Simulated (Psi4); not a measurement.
**CH2S (methanethial): CCSD/def2-TZVPP**

What is the energy change on altering one bond length of CH2S (methanethial) at CCSD/def2-TZVPP? 

The results are computed with Psi4 1.11.

## (1) The system as given

CH2S: 4 atoms, total charge 0, spin state singlet. SMILES: `C=S`. The shape is that of a PBE0-D4/def2-TZVP optimisation.

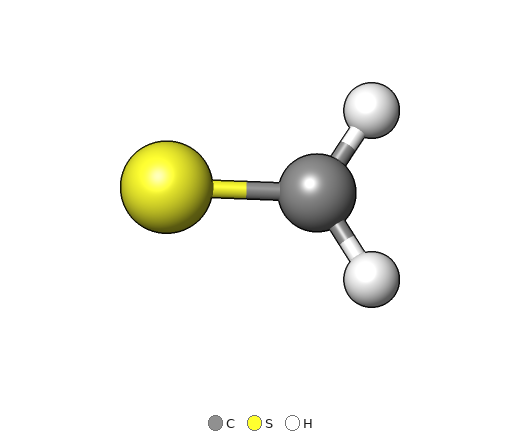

Viewed from a chosen angle; carbon grey, sulfur yellow, hydrogen white.

## (2) The energy at CCSD/def2-TZVPP

input.in reads:

```
memory 1.6 GB

molecule {
  0 1
  C     -0.096100    -0.033540    -0.040190
  S      1.308390     0.456540     0.547110
  H     -0.972060    -0.177290     0.593080
  H     -0.240220    -0.245710    -1.100000
  symmetry c1
}

set basis def2-TZVPP
set puream true
set e_convergence 1e-09
set d_convergence 1e-08
set scf_type pk
set num_frozen_docc 6

energy('ccsd')
```

The run is started by

```console
$ psi4 input.in input.out -n 1
```

input.out:

```text
Psi4 1.11 release

   => Loading Basis Set <=

    Name: DEF2-TZVPP
    Role: ORBITAL
    Keyword: BASIS

         ---------------------------------------------------------
                                   SCF
                              RHF Reference
                        1 Threads,   1525 MiB Core
         ---------------------------------------------------------

  ==> Geometry <==

    Molecular point group: c1
    Full point group: C1

    Geometry (in Angstrom), charge = 0, multiplicity = 1:

       Center              X                  Y                   Z               Mass
    ------------   -----------------  -----------------  -----------------  -----------------
         C           -0.954089285202    -0.332918595295    -0.398961270905    12.000000000000
         S            0.450400714798     0.157161404705     0.188338729095    31.972071174400
         H           -1.830049285202    -0.476668595295     0.234308729095     1.007825032230
         H           -1.098209285202    -0.545088595295    -1.458771270905     1.007825032230

  Running in c1 symmetry.

  Rotational constants: A =      9.81965  B =      0.59830  C =      0.56394 [cm^-1]
  Rotational constants: A = 294385.60279  B =  17936.71724  C =  16906.60891 [MHz]
  Nuclear repulsion =   45.028301881015267

  Charge       = 0
  Multiplicity = 1
  Electrons    = 24
  Nalpha       = 12
  Nbeta        = 12

  ==> Algorithm <==

  SCF Algorithm Type is PK.
  DIIS enabled.
  MOM disabled.
  Fractional occupation disabled.
  Guess Type is SAD.
  Energy threshold   = 1.00e-09
  Density threshold  = 1.00e-08
  Integral threshold = 1.00e-12

  ==> Primary Basis <==

  Basis Set: DEF2-TZVPP
    Blend: DEF2-TZVPP
    Number of shells: 37
    Number of basis functions: 101
    Number of Cartesian functions: 114
    Spherical Harmonics?: true
    Max angular momentum: 3

  ==> Integral Setup <==

  Using in-core PK algorithm.
   Calculation information:
      Number of atoms:                   4
      Number of AO shells:              37
      Number of primitives:             63
      Number of atomic orbitals:       114
      Number of basis functions:       101

      Integral cutoff                 1.00e-12
      Number of threads:                 1

  Performing in-core PK
  Using 26537952 doubles for integral storage.
  We computed 242341 shell quartets total.
  Whereas there are 247456 unique shell quartets.

  ==> DiskJK: Disk-Based J/K Matrices <==

    J tasked:                  Yes
    K tasked:                  Yes
    wK tasked:                  No
    Memory [MiB]:             1144
    Schwarz Cutoff:          1E-12

  Minimum eigenvalue in the overlap matrix is 6.0919693616E-04.
  Reciprocal condition number of the overlap matrix is 1.0029120977E-04.
    Using symmetric orthogonalization.

  ==> Pre-Iterations <==

  SCF Guess: Superposition of Atomic Densities via on-the-fly atomic UHF (no occupation information).

   -------------------------
    Irrep   Nso     Nmo
   -------------------------
     A        101     101
   -------------------------
    Total     101     101
   -------------------------

  ==> Iterations <==

                        Total Energy        Delta E     RMS |[F,P]|

   @RHF iter SAD:  -436.01625188043164   -4.36016e+02   0.00000e+00
   @RHF iter   1:  -436.52581985673856   -5.09568e-01   2.34788e-03 ADIIS/DIIS
   @RHF iter   2:  -436.54955417180889   -2.37343e-02   7.27945e-04 ADIIS/DIIS
   @RHF iter   3:  -436.55218016915251   -2.62600e-03   2.24147e-04 ADIIS/DIIS
   @RHF iter   4:  -436.55270227229164   -5.22103e-04   1.25088e-04 ADIIS/DIIS
   @RHF iter   5:  -436.55280860716431   -1.06335e-04   3.11106e-05 DIIS
   @RHF iter   6:  -436.55282963137017   -2.10242e-05   1.35116e-05 DIIS
   @RHF iter   7:  -436.55283305723066   -3.42586e-06   4.02043e-06 DIIS
   @RHF iter   8:  -436.55283353165970   -4.74429e-07   1.28581e-06 DIIS
   @RHF iter   9:  -436.55283356112244   -2.94627e-08   2.01840e-07 DIIS
   @RHF iter  10:  -436.55283356197634   -8.53902e-10   3.64385e-08 DIIS
   @RHF iter  11:  -436.55283356199556   -1.92131e-11   5.31158e-09 DIIS
  Energy and wave function converged.

  ==> Post-Iterations <==

    Orbital Energies [Eh]
    ---------------------

    Doubly Occupied:

       1A    -91.949735     2A    -11.315192     3A     -8.955164
       4A     -6.636119     5A     -6.635616     6A     -6.634108
       7A     -1.066335     8A     -0.810470     9A     -0.640949
      10A     -0.542424    11A     -0.419825    12A     -0.350464

    Virtual:

      13A      0.047042    14A      0.159855    15A      0.199699
      16A      0.215531    17A      0.280480    18A      0.308637
      19A      0.338146    20A      0.389510    21A      0.441081
      22A      0.469001    23A      0.474706    24A      0.521189
      25A      0.561625    26A      0.580161    27A      0.600884
      28A      0.615111    29A      0.756376    30A      0.819046
      31A      0.831922    32A      0.964858    33A      1.057181
      34A      1.060976    35A      1.061098    36A      1.153272
      37A      1.246941    38A      1.265795    39A      1.393898
      40A      1.445838    41A      1.518343    42A      1.569897
      43A      1.680018    44A      1.747693    45A      1.754100
      46A      1.763060    47A      1.792527    48A      1.831700
      49A      1.852437    50A      1.885583    51A      1.945194
      52A      1.949925    53A      1.986191    54A      2.101809
      55A      2.103326    56A      2.124489    57A      2.350098
      58A      2.366776    59A      2.508662    60A      2.512183
      61A      2.767737    62A      2.912900    63A      2.946029
      64A      2.986131    65A      3.062662    66A      3.256387
      67A      3.268846    68A      3.307291    69A      3.386631
      70A      3.472732    71A      3.593637    72A      3.631380
      73A      3.658180    74A      3.738290    75A      3.805783
      76A      3.836035    77A      4.016753    78A      4.074681
      79A      4.179021    80A      4.225399    81A      4.298285
      82A      4.315189    83A      4.447180    84A      4.915856
      85A      4.966554    86A      5.004681    87A      5.179703
      88A      5.385850    89A      5.533560    90A      5.656899
      91A      5.842308    92A      7.236717    93A      7.244104
      94A      7.339385    95A      7.493234    96A      7.575603
      97A      9.554912    98A      9.624173    99A     10.081468
     100A     20.977924   101A     23.841479

    Final Occupation by Irrep:
              A
    DOCC [    12 ]
    NA   [    12 ]
    NB   [    12 ]

  @RHF Final Energy:  -436.55283356199556

   => Energetics <=

    Nuclear Repulsion Energy =             45.0283018810152669
    One-Electron Energy =                -691.2494685105028793
    Two-Electron Energy =                 209.6683330674920853
    Total Energy =                       -436.5528335619954987

Computation Completed

Properties will be evaluated at   0.000000,   0.000000,   0.000000 [a0]

Properties computed using the SCF density matrix

 Multipole Moments:

 ------------------------------------------------------------------------------------
     Multipole            Electronic (a.u.)      Nuclear  (a.u.)        Total (a.u.)
 ------------------------------------------------------------------------------------

 L = 1.  Multiply by 2.5417464519 to convert [e a0] to [Debye]
 Dipole X            :          2.0126526           -2.7332674           -0.7206149
 Dipole Y            :          0.7022755           -0.9537189           -0.2514434
 Dipole Z            :          0.8415955           -1.1429262           -0.3013308
 Magnitude           :                                                    0.8205546

 ------------------------------------------------------------------------------------

	total time  =          3 seconds =       0.05 minutes
 MINTS: Wrapper to libmints.

   Calculation information:
      Number of threads:                 1
      Number of atoms:                   4
      Number of AO shells:              37
      Number of SO shells:              37
      Number of primitives:             63
      Number of atomic orbitals:       114
      Number of basis functions:       101

      Number of irreps:                  1
      Integral cutoff                 1.00e-12
      Number of functions per irrep: [ 101 ]

 OEINTS: Overlap, kinetic, potential, dipole, and quadrupole integrals
         stored in file 35.

      Computing two-electron integrals...done
      Computed 12587244 non-zero two-electron integrals.
        Stored in file 33.

	Wfn Parameters:
	--------------------
	Wavefunction         = CCSD
	Number of irreps     = 1
	Number of MOs        = 101
	Number of active MOs = 95
	AO-Basis             = NONE
	Semicanonical        = false
	Reference            = RHF
	Print Level          = 1

	IRREP	# MOs	# FZDC	# DOCC	# SOCC	# VIRT	# FZVR
	-----	-----	------	------	------	------	------
	 A	   101	    6	    6	    0	    89	    0
	Transforming integrals...
	IWL integrals will be deleted.
	(OO|OO)...
	Presorting SO-basis two-electron integrals.
	Sorting File: SO Ints (nn|nn) nbuckets = 1
	Constructing frozen core operators
	Starting first half-transformation.
	Sorting half-transformed integrals.
	First half integral transformation complete.
	Starting second half-transformation.
	Two-electron integral transformation complete.
	(OO|OV)...
	Starting second half-transformation.
	Two-electron integral transformation complete.
	(OO|VV)...
	Starting second half-transformation.
	Two-electron integral transformation complete.
	(OV|OO)...
	Starting first half-transformation.
	Sorting half-transformed integrals.
	First half integral transformation complete.
	Starting second half-transformation.
	Two-electron integral transformation complete.
	(OV|OV)...
	Starting second half-transformation.
	Two-electron integral transformation complete.
	(OV|VV)...
	Starting second half-transformation.
	Two-electron integral transformation complete.
	(VV|OO)...
	Starting first half-transformation.
	Sorting half-transformed integrals.
	First half integral transformation complete.
	Starting second half-transformation.
	Two-electron integral transformation complete.
	(VV|OV)...
	Starting second half-transformation.
	Two-electron integral transformation complete.
	(VV|VV)...
	Starting second half-transformation.
	Two-electron integral transformation complete.
	Frozen core energy     =   -450.13985748706216

	Size of irrep 0 of <ab|cd> integrals:     62.742 (MW) /    501.938 (MB)
	Total:                                    62.742 (MW) /    501.938 (MB)

	Size of irrep 0 of <ia|bc> integrals:      4.230 (MW) /     33.839 (MB)
	Total:                                     4.230 (MW) /     33.839 (MB)

	Size of irrep 0 of tijab amplitudes:       0.285 (MW) /      2.281 (MB)
	Total:                                     0.285 (MW) /      2.281 (MB)

	Nuclear Rep. energy          =     45.02830188101527
	SCF energy                   =   -436.55283356199556
	One-electron energy          =    -55.22162291974622
	Two-electron energy          =     23.78034496379865
	Reference energy             =   -436.55283356199448

	total time  =          9 seconds =       0.15 minutes
            **************************
            *                        *
            *        CCENERGY        *
            *                        *
            **************************

    Nuclear Rep. energy (wfn)     =   45.028301881015267
    SCF energy          (wfn)     = -436.552833561995556
    Reference energy    (file100) = -436.552833561994476

    Input parameters:
    -----------------
    Wave function   =     CCSD
    Reference wfn   =     RHF
    Brueckner       =     No
    Memory (Mbytes) =     1600.0
    Maxiter         =     50
    R_Convergence   =     1.0e-07
    E_Convergence   =     1.0e-09
    Restart         =     Yes
    DIIS            =     Yes
    AO Basis        =     NONE
    ABCD            =     NEW
    Cache Level     =     2
    Cache Type      =     LOW
    Print Level     =     1
    Num. of threads =     1
    # Amps to Print =     10
    Print MP2 Amps? =     No
    Analyze T2 Amps =     No
    Print Pair Ener =     No
    Local CC        =     No
    SCS-MP2         =     False
    SCSN-MP2        =     False
    SCS-CCSD        =     False

MP2 correlation energy -0.3344140019265034
                Solving CC Amplitude Equations
                ------------------------------
  Iter             Energy              RMS        T1Diag      D1Diag    New D1Diag    D2Diag
  ----     ---------------------    ---------   ----------  ----------  ----------   --------
     0        -0.334414001926503    0.000e+00    0.000000    0.000000    0.000000    0.175661
     1        -0.346698468257949    6.410e-02    0.011635    0.033498    0.033498    0.182721
     2        -0.357423106361448    2.516e-02    0.012377    0.035900    0.035900    0.197402
     3        -0.359891107737156    1.180e-02    0.015204    0.045366    0.045366    0.204417
     4        -0.359814021803781    3.678e-03    0.015948    0.048025    0.048025    0.207017
     5        -0.359893580217042    1.601e-03    0.016360    0.049627    0.049627    0.208096
     6        -0.359889445843393    4.492e-04    0.016453    0.050024    0.050024    0.208107
     7        -0.359888763359124    1.311e-04    0.016475    0.050125    0.050125    0.208076
     8        -0.359889836838068    4.224e-05    0.016483    0.050156    0.050156    0.208064
     9        -0.359889214068124    1.105e-05    0.016483    0.050160    0.050160    0.208058
    10        -0.359889187765037    3.249e-06    0.016484    0.050161    0.050161    0.208056
    11        -0.359889252150424    8.802e-07    0.016484    0.050161    0.050161    0.208056
    12        -0.359889274817096    3.082e-07    0.016484    0.050161    0.050161    0.208056
    13        -0.359889283650452    9.033e-08    0.016484    0.050161    0.050161    0.208056
    14        -0.359889282668504    3.505e-08    0.016484    0.050161    0.050161    0.208056
    15        -0.359889283197589    1.197e-08    0.016484    0.050161    0.050161    0.208056

    Iterations converged.

    Largest TIA Amplitudes:
              4   0         0.0340663886
              4  15         0.0241310175
              4   6         0.0237178478
              4  31         0.0114402042
              5   2        -0.0091872195
              2   7        -0.0085733085
              5   7         0.0076326035
              5   8        -0.0073404916
              3  12        -0.0071061613
              3   4        -0.0056787979

    Largest TIjAb Amplitudes:
      4   4   0   0        -0.1328464001
      4   4   0   9        -0.0424406318
      4   4   9   0        -0.0424406318
      5   5  11  11        -0.0372194140
      5   5  12  12        -0.0356955719
      3   3  10  10        -0.0301998490
      3   3   0   0        -0.0297244209
      5   5   8   8        -0.0287564439
      3   4  10   0        -0.0271699353
      4   3   0  10        -0.0271699353

    SCF energy       (wfn)                    = -436.552833561995556
    Reference energy (file100)                = -436.552833561994476

    Opposite-spin MP2 correlation energy      =   -0.258185103498095
    Same-spin MP2 correlation energy          =   -0.076228898428408
    Singles MP2 correlation energy            =   -0.000000000000000
    MP2 correlation energy                    =   -0.334414001926503
      * MP2 total energy                      = -436.887247563920994

    Opposite-spin CCSD correlation energy     =   -0.290223191571291
    Same-spin CCSD correlation energy         =   -0.069666091626298
    Singles CCSD correlation energy           =    0.000000000000000
    CCSD correlation energy                   =   -0.359889283197589
      * CCSD total energy                     = -436.912722845192036

    Psi4 run time: 0:00:28.76
```

It took 31 s on 1 thread of Intel Xeon Platinum 8259CL at 2.50GHz (Skylake/Cascade Lake), shared host; peak memory 1.1 GiB.

[end of part 1 of 2]
